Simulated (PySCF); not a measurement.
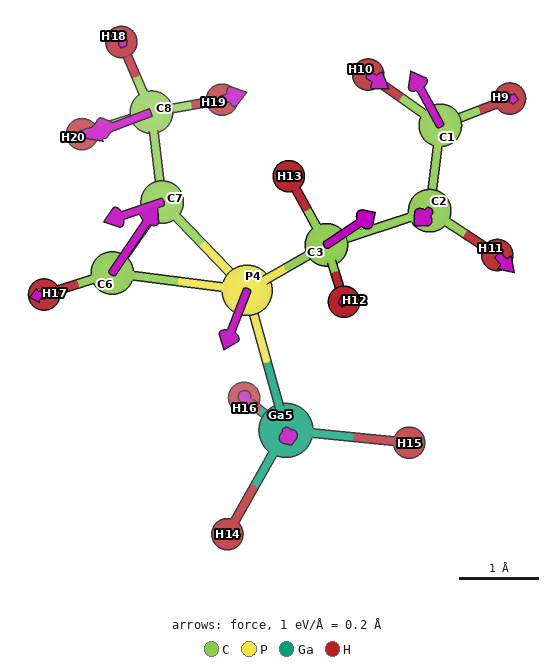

Starting geometry of C6H12GaP with the computed forces as purple arrows. A ball-and-stick model, seen at a tilt.

The start comes from UFF. Its atoms were then displaced at random by about 0.03 Å.

Computed with PBE0-D3(BJ)/def2-SVP geometry optimisation, gas phase (PySCF 2.14.0, density-fitted response routines). 

What follows when this structure is relaxed?

Answer. It isn't relaxed: the largest force vector, on C6, is 6.46 eV/Å. The final displacements have little in common with the starting forces (cosine between the two patterns 0.08). The atom that moves furthest after the best rigid fit is H10 (1.61 Å). Largest moves by element: H 1.61 Å, C 0.77 Å, Ga 0.50 Å, P 0.34 Å. Some distances before and after: C3–P4 1.663 → 1.863 Å, C6–C7 1.460 → 1.314 Å, C8–H20 1.228 → 1.099 Å, P4–Ga5 2.355 → 2.482 Å. Among the angles between lasting bonds that change: Ga5–P4–C6 113.0° → 130.7°, Ga5–P4–C7 112.5° → 124.6°, P4–Ga5–H15 106.2° → 94.7°. Among other motions, torsion angles change about C7–C8 by about 55°, C2–C3 by about 40°, C3–P4 by about 30°. Over 30 geometry steps the energy falls by 194.2 kJ/mol. The run took 11 min on 1 thread of Arm Neoverse V2, on a shared host.
